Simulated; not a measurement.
BrClGeH2O2···H2O

Input

```
crystal:
  periodic: [false, false, false]
  atoms:
    - { symbol: Ge, position_ang: [0.0, 0.0, 0.0] }
    - { symbol: O, position_ang: [0.0, 0.0, 2.12] }
    - { symbol: H, position_ang: [-0.9095, -0.2814, 2.4571] }
    - { symbol: O, position_ang: [1.6691, 0.0, -0.5894] }
    - { symbol: H, position_ang: [1.9855, -0.9521, -0.7061] }
    - { symbol: O, position_ang: [-0.8337, 1.4443, -0.5894] }
    - { symbol: H, position_ang: [-1.7915, 1.2136, -0.8118] }
    - { symbol: Cl, position_ang: [-1.0456, -1.8115, -0.7393] }
    - { symbol: Br, position_ang: [1.416, 2.1354, 0.8514] }
    - { symbol: H, position_ang: [0.6903, 1.0411, 2.0012] }
basis:
  gaussian: { orbitals: def2-SVP }
hamiltonian:
  xc: hf
relax:
  f_tol: 0.15
  max_steps: 25
  restrain:
    - { distance: [0, 8], at: 2.4, k: 30.0 }
    - { distance: [9, 1], at: 1.01, k: 30.0 }
    - { distance: [0, 1], at: 2.97, k: 30.0 }
    - { distance: [9, 8], at: 2.75, k: 30.0 }
output:
  orbitals: {}
```

Command:

```sh
dft run input.yaml --threads 4 --pin off --max-ram 5120MiB --backend cpu --events-out ev --progress --plain --runs-dir out
```

The fields are those of the run's last geometry, not of the input's.

Not at a stationary point (largest force 1.3 eV/Å).

All numbers below come from RHF/def2-SVP.

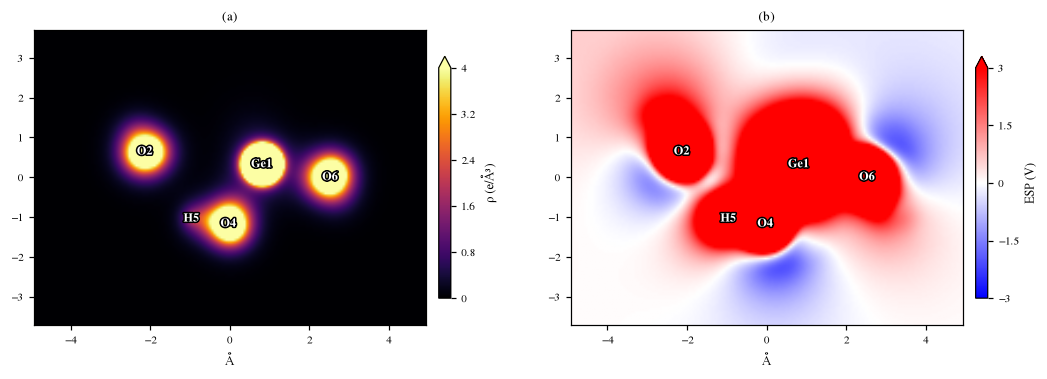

Figure 1. (a) total electron density; (b) molecular electrostatic potential on the plane of atoms Ge1, O4 and H5.

> What do the fields say about this system?

- Atoms in the plane: Ge, O and H.
- O2···H5 (2.05 Å): the density falls to about 0.14 e/Å³ on the way: a closed-shell contact with the geometry of a hydrogen bond.
- Ge–O (1.72 Å): ρ is about 1.1 e/Å³ halfway.
- O–H (0.95 Å): ρ at the midpoint is about 3.9 e/Å³.
- Outside the dense part of the complex the potential is most negative (−2.0 V) near O4.

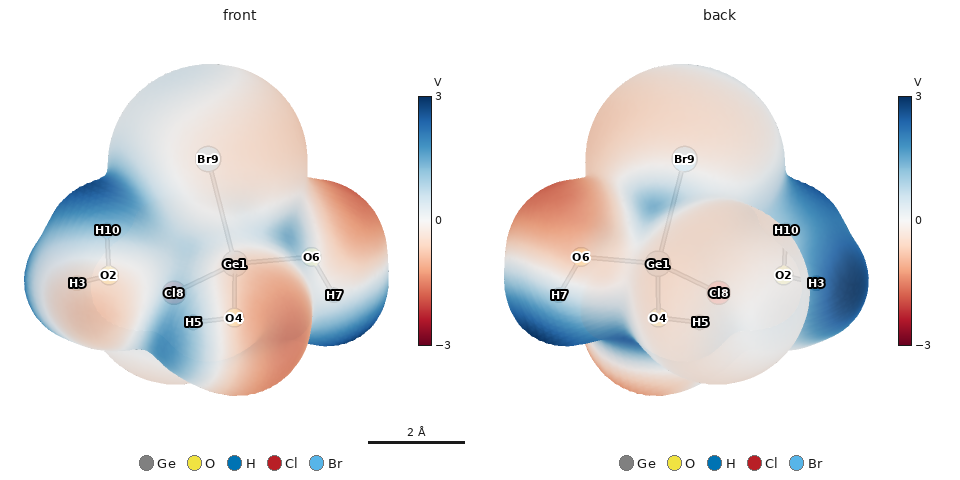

Figure 2. The molecular electrostatic potential painted on the density surface at 0.002 e/bohr³, seen from the front and from behind; the colour scale runs from red (negative) to blue (positive).

> Where is the surface potential most negative and most positive?

The most negative region (about −1.7 V) lies over O6, the most positive (about +2.9 V) over H3 and H7. O6 is a likely acceptor of a hydrogen bond.

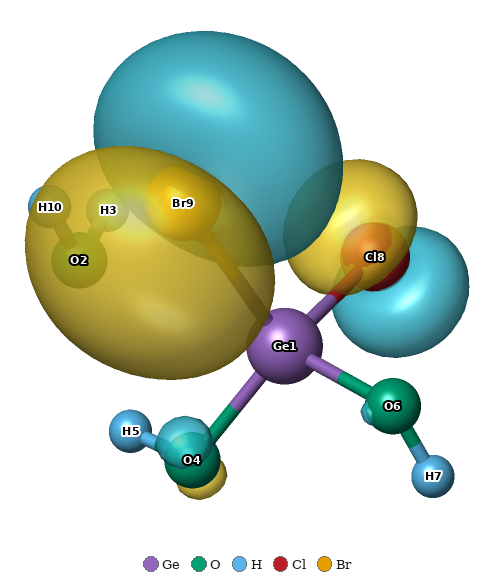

Figure 3. The HOMO at ±0.08 Å⁻³ᐟ² (yellow and cyan are the two phases), seen at an oblique angle.

> What is the character of this orbital?

It lies mainly on Br9 (about 85 %) and Cl8 (about 5 %); largely a lone pair of Br9. Its energy is −11.64 eV.

The run behind this (10 atoms in its input) needed 57 s (wall time) on 4 threads of Arm Neoverse V2, with a peak memory of 0.44 GiB. The host was shared, so the time is rough. The program was a development build.
